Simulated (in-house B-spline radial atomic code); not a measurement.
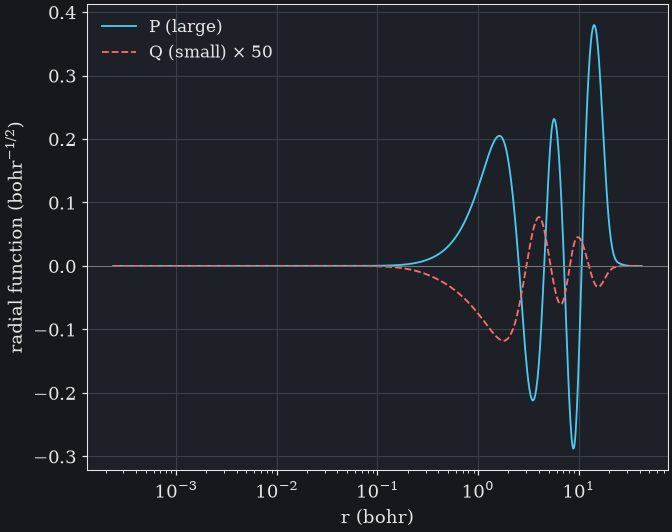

Po⁸⁺ (Z = 84, 76 electrons) in the configuration [Xe] 4f14 5d7 9g1 (open shells shared over both j by 2j + 1). Method: Dirac-Hartree-Fock, average of configuration, Fermi nucleus, basis-set limit; computed with an in-house B-spline radial code.

```
Z = 84
electrons = 76.0
configuration = [Xe] 4f14 5d7 9g1
hamiltonian = dirac
method = hf
spin_polarised = False
nucleus = fermi
rms_radius = 5.5628
mass_number = 209
atomic_mass = 208.982430361
speed_of_light = 137.035999084
```

The plot shows the large and small radial components of one occupied spinor.

Question: Which spinor (n, l, j) is it?

Answer: It is 9g9/2. The spinor has κ = −5: the large component has l = 4 and 4 radial nodes (r = 2.54, 4.54, 7.11 and 10.7 bohr), the small one has l = 5. The small component carries 0.0016 % of the norm; ⟨r⟩ = 12.0 bohr and the eigenvalue is −14.0 eV. The nodes of P give n − l − 1 and its extent picks the shell; Q has as many nodes as P for κ < 0 and one more for κ > 0.

Cost: the calculation behind this took 2.8 s of wall time on one thread (processor not recorded).
